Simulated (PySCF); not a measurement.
The calculation's input:

```
{"job": {"kind": "nmr", "xc": "PBE0", "basis": "pcSseg-1", "pop": false}, "charge": 0, "multiplicity": 1}
Cl     2.128500     0.418800     1.046600
C      1.093900    -0.115900    -0.276500
C     -0.299900     0.420700    -0.200600
C     -1.425200    -0.409600     0.321400
O     -1.239900    -0.101100    -1.050400
H      0.989600    -1.229300    -0.082900
H      1.572300     0.123600    -1.279300
H     -0.354600     1.512200    -0.048900
H     -2.395200    -0.007600     0.650400
H     -1.315600    -1.496900     0.556000
```

Command:

```sh
OMP_NUM_THREADS=1 python probes_run.py task.json out
```

Geometry: GFN2-xTB, MD frame at 250 fs, 300 K.

Computed with PBE0/pcSseg-1, SCF density, gas phase, non-relativistic in PySCF 2.14.0.

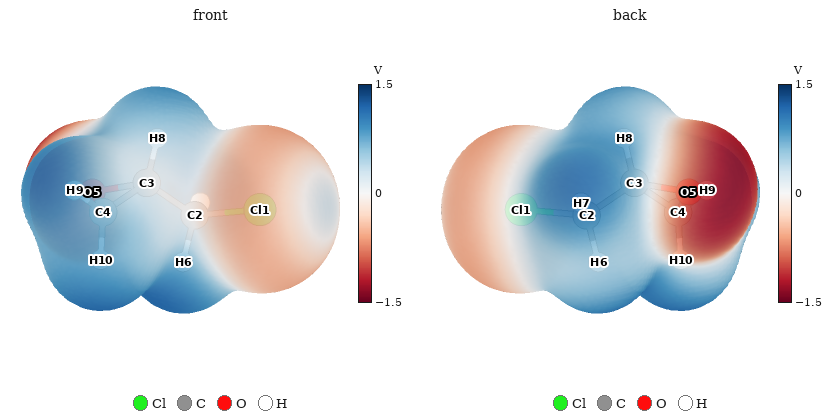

C$_{3}$H$_{5}$ClO (epichlorohydrin). The molecular electrostatic potential painted on the density surface at 0.002 e/bohr³, seen from the front and from behind; the colour scale runs from red (negative) to blue (positive).

Which sites attract a positive test charge, and which a negative one?

Answer. A positive charge is drawn to the negative regions and a negative charge to the positive ones. The most negative region (about −1.3 V, or −30 kcal/mol for a unit charge) lies over O5, the most positive (about +1.2 V, or +28 kcal/mol for a unit charge) over H6, H7 and H10. Cl1 shows a σ-hole: about +0.3 V at the tip opposite its bond, against about −0.5 V, or −12 kcal/mol for a unit charge on its flanks. O5 is a likely acceptor of a hydrogen bond.

Cost: the PBE0/pcSseg-1 NMR shielding run behind this (10 atoms in its input) took 10 s of wall time on one thread of Arm Neoverse V1, with a peak memory of 0.54 GiB. The host was shared with other jobs, which can slow a run.
